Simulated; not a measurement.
# The perfect (9,0) C nanotube, part 3 of 4

Wanted: the relaxed geometry and the bands of the (9,0) C nanotube.

DFT PBE, plane waves, PAW; relaxation of a wire's period (the session's first sound run).

So far, band gap (eV): step 3 (the wire at its relaxed period) 0.102.

## (4) At a strained period, period over the relaxed period 0.96, k-mesh 1×1×15

This step: DFT PBE, plane waves, PAW; relaxation at a fixed period.

The period is set to 0.96 times the relaxed one and the atoms relax within it: strain changes bond lengths and angles, which shifts the bands against each other. Against the first PBE run of this kind, the mesh along the wire has 15 points against 19.

The cell differs from the one that the last finished run ended in (c 4.270 → 4.099 Å).

input.yaml

```yaml
crystal:
  lattice:
    - [13.846, 0.0, 0.0]
    - [0.0, 13.739, 0.0]
    - [0.0, 0.0, 4.0990278909]
  atoms:
    - { symbol: C, position: [0.257647132, 0.588896789, 0.000473985] }
    - { symbol: C, position: [0.257647132, 0.411098769, 0.000473985] }
    - { symbol: C, position: [0.37104145, 0.725104532, 0.000481504] }
    - { symbol: C, position: [0.37104145, 0.274891026, 0.000481504] }
    - { symbol: C, position: [0.544784148, 0.755975731, 0.000473794] }
    - { symbol: C, position: [0.544784148, 0.244019827, 0.000473794] }
    - { symbol: C, position: [0.69756727, 0.667070894, 0.00047473] }
    - { symbol: C, position: [0.69756727, 0.332924664, 0.00047473] }
    - { symbol: C, position: [0.757909579, 0.499997779, 0.000482381] }
    - { symbol: C, position: [0.257647132, 0.588896789, 0.332859348] }
    - { symbol: C, position: [0.257647132, 0.411098769, 0.332859348] }
    - { symbol: C, position: [0.37104145, 0.725104532, 0.332851829] }
    - { symbol: C, position: [0.37104145, 0.274891026, 0.332851829] }
    - { symbol: C, position: [0.544784148, 0.755975731, 0.332859539] }
    - { symbol: C, position: [0.544784148, 0.244019827, 0.332859539] }
    - { symbol: C, position: [0.69756727, 0.667070894, 0.332858603] }
    - { symbol: C, position: [0.69756727, 0.332924664, 0.332858603] }
    - { symbol: C, position: [0.757909579, 0.499997779, 0.332850952] }
    - { symbol: C, position: [0.242089214, 0.499997779, 0.500482381] }
    - { symbol: C, position: [0.302431523, 0.667070894, 0.50047473] }
    - { symbol: C, position: [0.302431523, 0.332924664, 0.50047473] }
    - { symbol: C, position: [0.455214645, 0.755975731, 0.500473794] }
    - { symbol: C, position: [0.455214645, 0.244019827, 0.500473794] }
    - { symbol: C, position: [0.628957343, 0.725104532, 0.500481504] }
    - { symbol: C, position: [0.628957343, 0.274891026, 0.500481504] }
    - { symbol: C, position: [0.742351661, 0.588896789, 0.500473985] }
    - { symbol: C, position: [0.742351661, 0.411098769, 0.500473985] }
    - { symbol: C, position: [0.242089214, 0.499997779, 0.832850952] }
    - { symbol: C, position: [0.302431523, 0.667070894, 0.832858603] }
    - { symbol: C, position: [0.302431523, 0.332924664, 0.832858603] }
    - { symbol: C, position: [0.455214645, 0.755975731, 0.832859539] }
    - { symbol: C, position: [0.455214645, 0.244019827, 0.832859539] }
    - { symbol: C, position: [0.628957343, 0.725104532, 0.832851829] }
    - { symbol: C, position: [0.628957343, 0.274891026, 0.832851829] }
    - { symbol: C, position: [0.742351661, 0.588896789, 0.832859348] }
    - { symbol: C, position: [0.742351661, 0.411098769, 0.832859348] }
kpoints:
  mp_grid: { grid: [1, 1, 15] }
  band_path: { path: ["Γ", Z], npoints: 90 }
scf:
  occupations: { method: fermi_dirac, width: 0.05 }
hamiltonian:
  xc: pbe
relax:
  max_steps: 40
  f_tol: 0.02
output:
  stress: true
```

Command:

```bash
$ dft run input.yaml --threads 4 --pin off --max-ram 16384MiB --backend cpu --events-out ev --progress --plain --runs-dir out
```

Numbers of over 12 decimals in the logs are rounded to 6 here.

What it wrote:

```text
Warning: output.stress: scf.convergence.dr2_threshold = 1e-7 eV (the SCF's general default) is looser than the 3.6e-9 eV advised for a printed stress (1e-10 eV for each atom of the cell: 36). What an SCF threshold leaves in a stress goes as its square root, and in the free energy as the threshold itself, and one threshold admits the most on a small cell: [figures from the program's tests cut] Every solve of this run  [...]
[...]
Crystal: 36 atoms, lattice volume = 779.759 Å³
Basis set: ecut = 420 eV, 15219 PW (Γ), exchange–correlation on 192×192×60 points (8 copies of the dense FFT grid, shifted against one another)
Bands: 108, of which v1, the nominal top of the filled ones, is band 72 counted from 1 (71 counted from 0)
Symmetry: 8 space group operations
[...]
k-points: 8 of 15
[...]
SCF iter   1: F=—  HF=-9026.364597 eV  |F-HF|=—  |Δ(HF+E_count)|=         —  Δρ=3.61e-3  dr2=1.03e-1  ethr=1.77e-3  ⟨swp⟩=12.4  Hψ=5916  notcnv=0  defer=115
[...]
SCF iter   6: F=-9026.386419 eV  HF=-9026.386419 eV  |F-HF|=3.27e-8  |Δ(HF+E_count)|=   2.55e-6  Δρ=5.55e-6  dr2=2.49e-7  ethr=6.94e-9  ⟨swp⟩=4.0  Hψ=2467  notcnv=0
SCF 1 converged in 6 iterations: F = -9026.386419 eV  dr2 = 2.49e-7
[...]
relax step   1: F+E_penalty+E_count = -9026.38641918 eV  Δ(F+E_penalty+E_count) = +0.000e0 eV  max|allowed force component| = 7.520e-1 eV/Å  Δτ_max = 0.0000 Å  (6 SCF iters, dr2 threshold 1.00e-5 eV, accepted)
[...]
SCF iter   5: F=-9026.529364 eV  HF=-9026.529365 eV  |F-HF|=1.53e-6  |Δ(HF+E_count)|=   1.18e-5  Δρ=8.84e-6  dr2=1.89e-6  ethr=1.73e-8  ⟨swp⟩=4.1  Hψ=2508  notcnv=0
SCF 2 converged in 5 iterations: F = -9026.529364 eV  dr2 = 1.89e-6
[...]
relax step   2: F+E_penalty+E_count = -9026.52936352 eV  Δ(F+E_penalty+E_count) = -1.429e-1 eV  max|allowed force component| = 3.430e-1 eV/Å  Δτ_max = 0.0245 Å  (5 SCF iters, dr2 threshold 3.53e-5 eV, accepted)
SCF iter   1: F=—  HF=-9026.563028 eV  |F-HF|=—  |Δ(HF+E_count)|=         —  Δρ=2.36e-3  dr2=3.64e-2  ethr=2.70e-4  ⟨swp⟩=3.8  Hψ=1843  notcnv=0  defer=214
[...]
SCF iter   6: F=-9026.552445 eV  HF=-9026.552445 eV  |F-HF|=2.81e-8  |Δ(HF+E_count)|=   2.58e-6  Δρ=3.27e-6  dr2=8.71e-8  ethr=5.11e-9  ⟨swp⟩=3.0  Hψ=2579  notcnv=0
SCF 3 converged in 6 iterations: F = -9026.552445 eV  dr2 = 8.71e-8
[...]
relax step   3: F+E_penalty+E_count = -9026.55244476 eV  Δ(F+E_penalty+E_count) = -2.308e-2 eV  max|allowed force component| = 3.404e-3 eV/Å  Δτ_max = 0.0095 Å  (6 SCF iters, dr2 threshold 7.35e-6 eV, accepted)
[...]
SCF iter   2: F=-9026.552445 eV  HF=-9026.552445 eV  |F-HF|=8.94e-9  |Δ(HF+E_count)|=   7.01e-5  Δρ=1.80e-6  dr2=2.88e-8  ethr=6.10e-11  ⟨swp⟩=5.0  Hψ=2635  notcnv=0
SCF 4 converged in 2 iterations: F = -9026.552445 eV  dr2 = 2.88e-8
[...]
relax step   4: F+E_penalty+E_count = -9026.55244479 eV  Δ(F+E_penalty+E_count) = -2.331e-8 eV  max|allowed force component| = 3.449e-3 eV/Å  Δτ_max = 0.0000 Å  (2 SCF iters, accepted)
[...]
the search or the solves at the SCF's close may have found levels that the self-consistency loop had missed (the run counts none). By its estimate they hold under 1e-12 electrons; where the run keeps them, the occupations were computed again with them
the band table was solved once a step of the walk had ended and its energy, with any forces and stress, was formed, with the checks that follow a solve (6180 applications of the Hamiltonian). They found nothing against the state; the energy, forces and stress were not computed again (output.eigenvalues in the input reference)
[...]
SCF converged after 2 iterations
Free energy (F): -9026.552445 eV
[...]
Internal energy: -9026.551834 eV  (E = F + TS)
E sigma→0 (E₀):  -9026.552139 eV
Entropy (-TS):   -0.000611 eV (-0.017 meV/atom)
Fermi energy:    0.453482 eV
[...]
--- Forces (eV/Å), atoms counted from 1 ---
  atom   1  C      0.00009953    -0.00051774    -0.00333734
  atom   2  C      0.00009953     0.00051774    -0.00333734
  atom   3  C      0.00028966    -0.00025319    -0.00328028
  atom   4  C      0.00028966     0.00025319    -0.00328028
  atom   5  C     -0.00001725    -0.00023302    -0.00324944
  atom   6  C     -0.00001725     0.00023302    -0.00324944
  atom   7  C     -0.00020016    -0.00023889    -0.00344907
  atom   8  C     -0.00020016     0.00023889    -0.00344907
  atom   9  C     -0.00040841     0.00000000    -0.00327018
  atom  10  C      0.00009953    -0.00051774     0.00333734
  atom  11  C      0.00009953     0.00051774     0.00333734
  atom  12  C      0.00028966    -0.00025319     0.00328028
  atom  13  C      0.00028966     0.00025319     0.00328028
  atom  14  C     -0.00001725    -0.00023302     0.00324944
  atom  15  C     -0.00001725     0.00023302     0.00324944
  atom  16  C     -0.00020016    -0.00023889     0.00344907
  atom  17  C     -0.00020016     0.00023889     0.00344907
  atom  18  C     -0.00040841     0.00000000     0.00327018
  atom  19  C      0.00040841     0.00000000    -0.00327018
  atom  20  C      0.00020016    -0.00023889    -0.00344907
  atom  21  C      0.00020016     0.00023889    -0.00344907
  atom  22  C      0.00001725    -0.00023302    -0.00324944
  atom  23  C      0.00001725     0.00023302    -0.00324944
  atom  24  C     -0.00028966    -0.00025319    -0.00328028
  atom  25  C     -0.00028966     0.00025319    -0.00328028
  atom  26  C     -0.00009953    -0.00051774    -0.00333734
  atom  27  C     -0.00009953     0.00051774    -0.00333734
  atom  28  C      0.00040841     0.00000000     0.00327018
  atom  29  C      0.00020016    -0.00023889     0.00344907
  atom  30  C      0.00020016     0.00023889     0.00344907
  atom  31  C      0.00001725    -0.00023302     0.00324944
  atom  32  C      0.00001725     0.00023302     0.00324944
  atom  33  C     -0.00028966    -0.00025319     0.00328028
  atom  34  C     -0.00028966     0.00025319     0.00328028
  atom  35  C     -0.00009953    -0.00051774     0.00333734
  atom  36  C     -0.00009953     0.00051774     0.00333734
  max |Σ_I F_I| component: 3.90e-18 eV/Å
--- Stress (GPa, compression-positive) ---
       -0.003257       0.000000       0.000000
        0.000000      -0.009799       0.000000
        0.000000       0.000000      16.795132
  P = ⅓ Tr σ = 5.5940 GPa (55.940 kbar)
--- Band table (eV; the first three rows and the last of 8) ---
  k-point 0: bands = [... 68 lower, -0.5666, -0.5658, 0.1650, 0.1711, 0.7251, 0.7952, 0.7954, 0.9869, ... 32 higher]
  k-point 1: bands = [... 68 lower, -0.8466, -0.8457, -0.1325, -0.1289, 0.9554, 1.0696, 1.0729, 1.2251, ... 32 higher]
  k-point 2: bands = [... 68 lower, -1.4147, -1.4137, -0.6316, -0.6296, 1.4751, 1.5052, 1.5114, 1.7642, ... 32 higher]
  k-point 7: bands = [... 68 lower, -2.3183, -2.3158, -2.0885, -2.0865, 2.4084, 2.4147, 2.6594, 2.6667, ... 32 higher]
--- Relaxed structure (4 steps of the walk, 4 accepted, 0 SCFs on fresh bases) ---
  F+E_penalty+E_count = -9026.55244479 eV   max|allowed force component| = 3.449e-3 eV/Å
  atoms:
    - { symbol: C, position: [0.255395, 0.589724, -0.00117216] }
    - { symbol: C, position: [0.255395, 0.410271, -0.00117216] }
    - { symbol: C, position: [0.369845, 0.727196, -0.00117283] }
    - { symbol: C, position: [0.369845, 0.272799, -0.00117283] }
    - { symbol: C, position: [0.545202, 0.758360, -0.00117284] }
    - { symbol: C, position: [0.545202, 0.241636, -0.00117284] }
    - { symbol: C, position: [0.699405, 0.668628, -0.00117187] }
    - { symbol: C, position: [0.699405, 0.331367, -0.00117187] }
    - { symbol: C, position: [0.760303, 0.499997779, -0.00117344] }
    - { symbol: C, position: [0.255395, 0.589724, 0.334505] }
    - { symbol: C, position: [0.255395, 0.410271, 0.334505] }
    - { symbol: C, position: [0.369845, 0.727196, 0.334506] }
    - { symbol: C, position: [0.369845, 0.272799, 0.334506] }
    - { symbol: C, position: [0.545202, 0.758360, 0.334506] }
    - { symbol: C, position: [0.545202, 0.241636, 0.334506] }
    - { symbol: C, position: [0.699405, 0.668628, 0.334505] }
    - { symbol: C, position: [0.699405, 0.331367, 0.334505] }
    - { symbol: C, position: [0.760303, 0.499997779, 0.334507] }
    - { symbol: C, position: [0.239696, 0.499997779, 0.498827] }
    - { symbol: C, position: [0.300594, 0.668628, 0.498828] }
    - { symbol: C, position: [0.300594, 0.331367, 0.498828] }
    - { symbol: C, position: [0.454797, 0.758360, 0.498827] }
    - { symbol: C, position: [0.454797, 0.241636, 0.498827] }
    - { symbol: C, position: [0.630154, 0.727196, 0.498827] }
    - { symbol: C, position: [0.630154, 0.272799, 0.498827] }
    - { symbol: C, position: [0.744604, 0.589724, 0.498828] }
    - { symbol: C, position: [0.744604, 0.410271, 0.498828] }
    - { symbol: C, position: [0.239696, 0.499997779, 0.834507] }
    - { symbol: C, position: [0.300594, 0.668628, 0.834505] }
    - { symbol: C, position: [0.300594, 0.331367, 0.834505] }
    - { symbol: C, position: [0.454797, 0.758360, 0.834506] }
    - { symbol: C, position: [0.454797, 0.241636, 0.834506] }
    - { symbol: C, position: [0.630154, 0.727196, 0.834506] }
    - { symbol: C, position: [0.630154, 0.272799, 0.834506] }
    - { symbol: C, position: [0.744604, 0.589724, 0.834505] }
    - { symbol: C, position: [0.744604, 0.410271, 0.834505] }
```

Elapsed: 4.7 min, on 4 threads of Arm Neoverse N1, shared host; peak memory 4.3 GiB; 18 min of CPU time.

Relaxation path:

```csv
step,energy less that of the first step (eV),largest force component (eV/Å)
1,0.0000,0.7520
2,-0.1429,0.3430
3,-0.1660,0.0034
4,-0.1660,0.0034
```

Forces are held to the 8 operations that the run works with; a distortion that breaks them can't arise in this run.

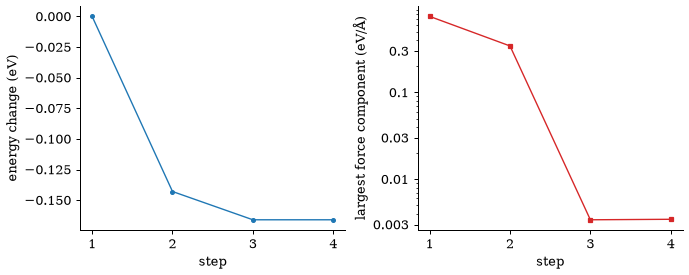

Energy and largest force along the relaxation.

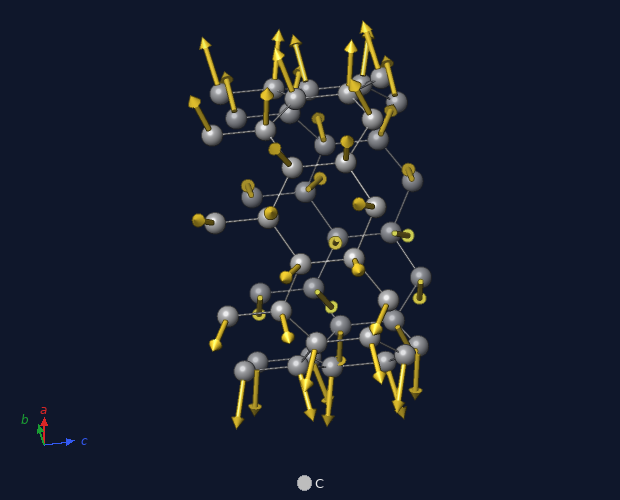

Displacements in the relaxation, exaggerated; the longest in the cell stands for 0.03 Å. Some periodic images of atoms are drawn too.

The atoms that moved most (Å):

| atom | dx | dy | dz | length |
| --- | --- | --- | --- | --- |
| C22 | -0.006 | 0.033 | -0.007 | 0.034 |
| C5 | 0.006 | 0.033 | -0.007 | 0.034 |
| C31 | -0.006 | 0.033 | 0.007 | 0.034 |
| C14 | 0.006 | 0.033 | 0.007 | 0.034 |
| C23 | -0.006 | -0.033 | -0.007 | 0.034 |
| C6 | 0.006 | -0.033 | -0.007 | 0.034 |
| C32 | -0.006 | -0.033 | 0.007 | 0.034 |
| C15 | 0.006 | -0.033 | 0.007 | 0.034 |

The relaxed structure:

```xyz
36
Lattice="13.8460 0.0000 0.0000 0.0000 13.7390 0.0000 0.0000 0.0000 4.0990" Properties=species:S:1:pos:R:3
C     3.5362    8.1022   -0.0048
C     3.5362    5.6367   -0.0048
C     5.1209    9.9909   -0.0048
C     5.1209    3.7480   -0.0048
C     7.5489   10.4191   -0.0048
C     7.5489    3.3198   -0.0048
C     9.6840    9.1863   -0.0048
C     9.6840    4.5527   -0.0048
C    10.5272    6.8695   -0.0048
C     3.5362    8.1022    1.3711
C     3.5362    5.6367    1.3711
C     5.1209    9.9909    1.3712
C     5.1209    3.7480    1.3712
C     7.5489   10.4191    1.3712
C     7.5489    3.3198    1.3712
C     9.6840    9.1863    1.3711
C     9.6840    4.5527    1.3711
C    10.5272    6.8695    1.3712
C     3.3188    6.8695    2.0447
C     4.1620    9.1863    2.0447
C     4.1620    4.5527    2.0447
C     6.2971   10.4191    2.0447
C     6.2971    3.3198    2.0447
C     8.7251    9.9909    2.0447
C     8.7251    3.7480    2.0447
C    10.3098    8.1022    2.0447
C    10.3098    5.6367    2.0447
C     3.3188    6.8695    3.4207
C     4.1620    9.1863    3.4207
C     4.1620    4.5527    3.4207
C     6.2971   10.4191    3.4207
C     6.2971    3.3198    3.4207
C     8.7251    9.9909    3.4207
C     8.7251    3.7480    3.4207
C    10.3098    8.1022    3.4207
C    10.3098    5.6367    3.4207
```

This step gave:

```yaml
energy_at_zero_smearing: -9026.5521 eV
band_gap: 0.5540 eV
```

Electronic bands along the path, in eV, zero at the Fermi level; v1 is the highest filled band, c1 the lowest empty one:

```
point     v4     v3     v2     v1    c1    c2    c3    c4
    Γ  -1.02  -1.02  -0.29  -0.28  0.27  0.34  0.34  0.53
    Z  -2.66  -2.66  -2.65  -2.65  2.07  2.07  2.08  2.08
```

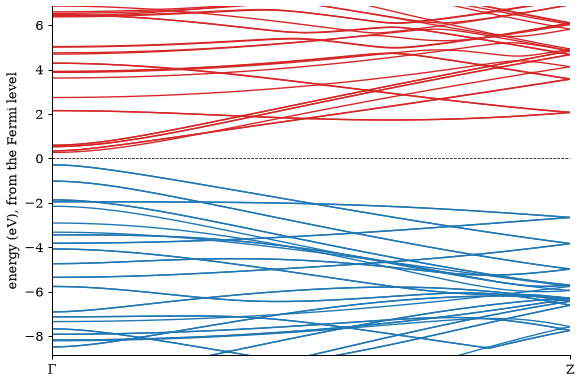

Electronic bands along the path; lines of filled and empty bands in two colours.

The gap is 0.554 eV, against 0.102 eV under PBE at the relaxed period.

## (5) At a strained period, period over the relaxed period 0.98, k-mesh 1×1×15

The period is set to 0.98 times the relaxed one and the atoms relax within it: strain changes bond lengths and angles, which shifts the bands against each other. Against the first PBE run of this kind, the mesh along the wire has 15 points against 19.

The cell differs from the one that the last finished run ended in (c 4.099 → 4.184 Å).

Edit input.yaml of step 4 so:

```diff
@@ -4,3 +4,3 @@
     - [0.0, 13.739, 0.0]
-    - [0.0, 0.0, 4.0990278909]
+    - [0.0, 0.0, 4.1844243053]
   atoms:
```

What it wrote:

```text
[...]
Crystal: 36 atoms, lattice volume = 796.004 Å³
Basis set: ecut = 420 eV, 15467 PW (Γ), exchange–correlation on 192×192×60 points (8 copies of the dense FFT grid, shifted against one another)
Bands: 108, of which v1, the nominal top of the filled ones, is band 72 counted from 1 (71 counted from 0)
Symmetry: 8 space group operations
[...]
- { symbol: C, position: [0.544993, 0.242835, -0.000168998] }
    - { symbol: C, position: [0.698487, 0.667847, -0.000168149] }
    - { symbol: C, position: [0.698487, 0.332149, -0.000168149] }
[...]
- { symbol: C, position: [0.629554, 0.726143, 0.833501] }
    - { symbol: C, position: [0.629554, 0.273853, 0.833501] }
    - { symbol: C, position: [0.743481, 0.589309, 0.833502] }
    - { symbol: C, position: [0.743481, 0.410686, 0.833502] }
[key lines of the parts left out:]
SCF converged after 2 iterations
Free energy (F): -9027.801676 eV
Fermi energy:    0.344709 eV
P = ⅓ Tr σ = 2.6417 GPa (26.417 kbar)
```

It took 5.1 min on 4 threads; peak memory 4.4 GiB.

Relaxation path:

| step | energy less that of the first step (eV) | largest force component (eV/Å) |
| --- | --- | --- |
| 1 | 0.0000 | 0.2731 |
| 2 | -0.0289 | 0.1218 |
| 3 | -0.0324 | 0.0123 |
| 4 | -0.0324 | 0.0123 |

The run keeps the 8 symmetry operations that it works with, so distortions that break them were not tested.

The atoms that moved most (Å):

```csv
atom,dx,dy,dz,length
C35,0.016,0.006,0.003,0.017
C26,0.016,0.006,-0.003,0.017
C36,0.016,-0.006,0.003,0.017
C27,0.016,-0.006,-0.003,0.017
C1,-0.016,0.006,-0.003,0.017
C10,-0.016,0.006,0.003,0.017
C2,-0.016,-0.006,-0.003,0.017
C11,-0.016,-0.006,0.003,0.017
```

Final coordinates:

```xyz
36
Lattice="13.8460 0.0000 0.0000 0.0000 13.7390 0.0000 0.0000 0.0000 4.1844" Properties=species:S:1:pos:R:3
C     3.5517    8.0965   -0.0007
C     3.5517    5.6424   -0.0007
C     5.1292    9.9765   -0.0007
C     5.1292    3.7625   -0.0007
C     7.5460   10.4026   -0.0007
C     7.5460    3.3363   -0.0007
C     9.6712    9.1755   -0.0007
C     9.6712    4.5634   -0.0007
C    10.5106    6.8695   -0.0007
C     3.5517    8.0965    1.3955
C     3.5517    5.6424    1.3955
C     5.1292    9.9765    1.3955
C     5.1292    3.7625    1.3955
C     7.5460   10.4026    1.3955
C     7.5460    3.3363    1.3955
C     9.6712    9.1755    1.3955
C     9.6712    4.5634    1.3955
C    10.5106    6.8695    1.3955
C     3.3354    6.8695    2.0915
C     4.1747    9.1755    2.0915
C     4.1747    4.5634    2.0915
C     6.3000   10.4026    2.0915
C     6.3000    3.3363    2.0915
C     8.7168    9.9765    2.0915
C     8.7168    3.7625    2.0915
C    10.2942    8.0965    2.0915
C    10.2942    5.6424    2.0915
C     3.3354    6.8695    3.4877
C     4.1747    9.1755    3.4877
C     4.1747    4.5634    3.4877
C     6.3000   10.4026    3.4877
C     6.3000    3.3363    3.4877
C     8.7168    9.9765    3.4877
C     8.7168    3.7625    3.4877
C    10.2942    8.0965    3.4877
C    10.2942    5.6424    3.4877
```

The electronic bands at the labelled points (eV, zero at the Fermi level; v1 is the highest filled band, c1 the lowest empty one):

| point | v4 | v3 | v2 | v1 | c1 | c2 | c3 | c4 |
| --- | --- | --- | --- | --- | --- | --- | --- | --- |
| Γ | -1.18 | -1.18 | -0.19 | -0.18 | 0.19 | 0.19 | 0.28 | 0.54 |
| Z | -2.56 | -2.56 | -2.55 | -2.55 | 2.07 | 2.07 | 2.08 | 2.08 |

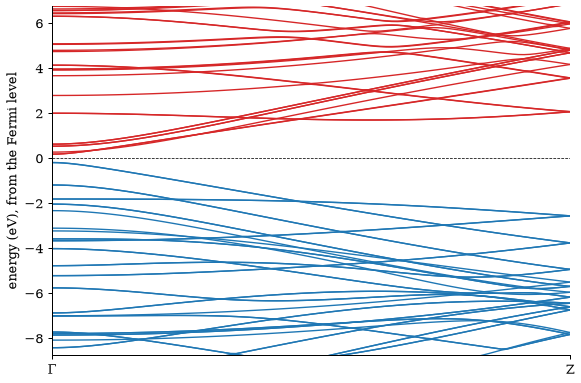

Electronic bands along the path; lines of filled and empty bands in two colours.

The gap is 0.370 eV, against 0.102 eV under PBE at the relaxed period.

[end of part 3 of 4]

[Logs are printed without paths, hosts, clocks, repeated set-up lines and the standing remarks that a program may print on its own settings, such as how far it seeks lower states.]

[Hosts, paths, dates, database ids (printed as entryN), source tags and the programs' standing remarks are cut or masked in the printed files.]
